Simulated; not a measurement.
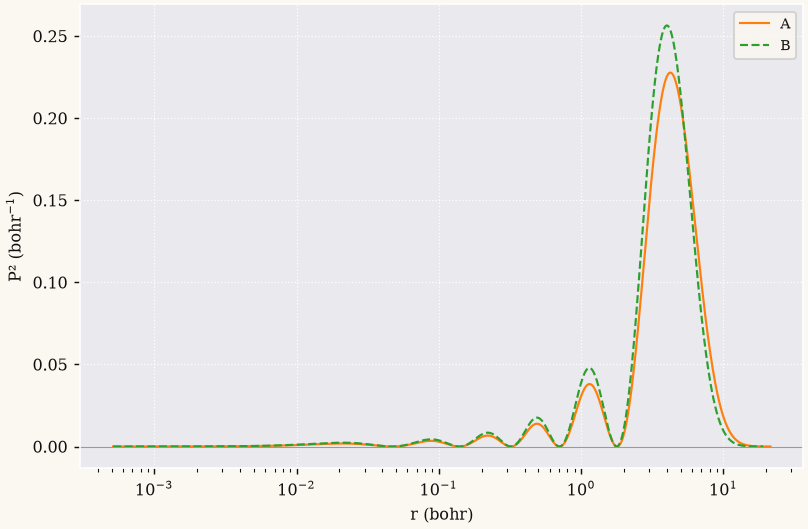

Atomic californium (Cf) was computed in two configurations: [Rn] 5f10 6d1 7p1 (open shells shared over both j by 2j + 1); [Rn] 5f10 7p2 (open shells shared over both j by 2j + 1). Method: Dirac Kohn-Sham, BLYP, spin-unpolarised, spherical densities, point nucleus; computed with the in-house radial solver.

The plot shows P² of the 7p1/2 orbital in both runs (large components where relativistic).

> Which curve belongs to which run?

A is [Rn] 5f10 6d1 7p1 (open shells shared over both j by 2j + 1) (⟨r⟩ = 5.24 bohr, eigenvalue −2.01 eV); B is [Rn] 5f10 7p2 (open shells shared over both j by 2j + 1) (⟨r⟩ = 4.82 bohr, eigenvalue −2.69 eV). The orbital is smaller where the other electrons screen the nucleus less.

Of two timed runs behind this, the shorter took 0.23 s of wall time and the longer 0.25 s, on one thread (processor not recorded).
